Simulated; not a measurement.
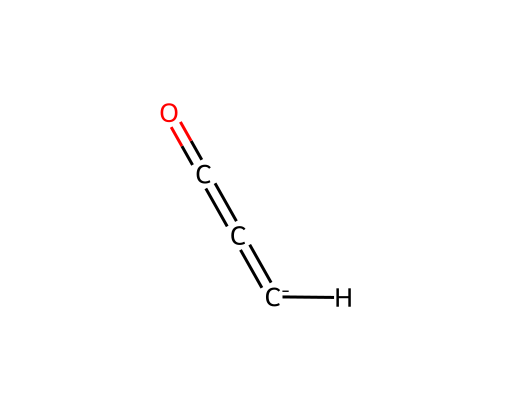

Figure made from data computed with an electronic-structure code.

The species has charge −1 and is a spin singlet.

Q: Write the SMILES.

A: [CH-]=C=C=O

Q: Give the formula, hydrogens included.

A: C3HO, charge -1.

The PBE0-D4/def2-TZVPD relaxation behind this (5 atoms in its input) took 25 s of wall time on 2 threads of Arm Neoverse V1. The host was shared with other jobs. The program was a development build.
